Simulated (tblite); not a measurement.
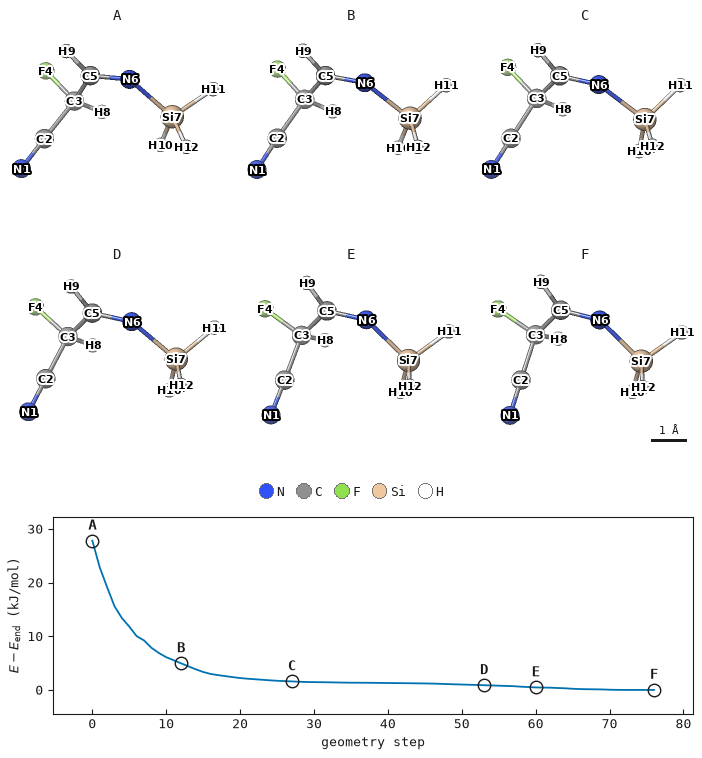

Frames of a relaxation of C3H5FN2Si, marked on the history of the run. The picture is a ball-and-stick view, seen at a tilt.

These are results of GFN2-xTB geometry optimisation, gas phase (tblite), not measurements. 

Question: Describe the path.

Answer: N1 moves most after the best rigid fit: 0.64 Å. Largest moves by element: N 0.64 Å, H 0.54 Å, F 0.53 Å, C 0.26 Å, Si 0.17 Å. Some distances before and after: C3–C5 1.477 → 1.527 Å, C3–F4 1.396 → 1.375 Å, C5–N6 1.257 → 1.239 Å, N6–Si7 1.744 → 1.727 Å. Bond angles that change, for instance: C5–N6–Si7 123.3° → 136.2°, H11–Si7–H12 106.7° → 114.8°, N6–Si7–H11 108.6° → 101.6°. Among other motions, groups turn about C3–C5 by about 25°. Over 76 geometry steps the energy falls by 27.8 kJ/mol. Cost: 0.66 s on 1 thread of Arm Neoverse N1, on a shared host. From step 0 to 12: N and H atoms move most (0.14 Å), energy −22.9 kJ/mol. From step 12 to 27: H10 moves most (0.23 Å), energy −3.37 kJ/mol. From step 27 to 53: N1 moves most (0.18 Å), energy −0.71 kJ/mol. From step 53 to 60: N1 moves most (0.26 Å), energy −0.41 kJ/mol. From step 60 to 76: N1 moves most (0.15 Å), energy −0.47 kJ/mol.

```tsv
step	E − E(0), kJ/mol
0	0.00
1	-4.98
2	-8.67
3	-12.22
4	-14.43
5	-16.02
6	-17.80
7	-18.59
8	-19.97
9	-20.93
10	-21.72
13	-23.42
17	-25.05
20	-25.60
24	-26.02
27	-26.22
31	-26.37
34	-26.45
38	-26.49
41	-26.54
45	-26.60
48	-26.72
52	-26.88
55	-27.02
59	-27.27
62	-27.39
66	-27.65
69	-27.72
73	-27.81
76	-27.81
```
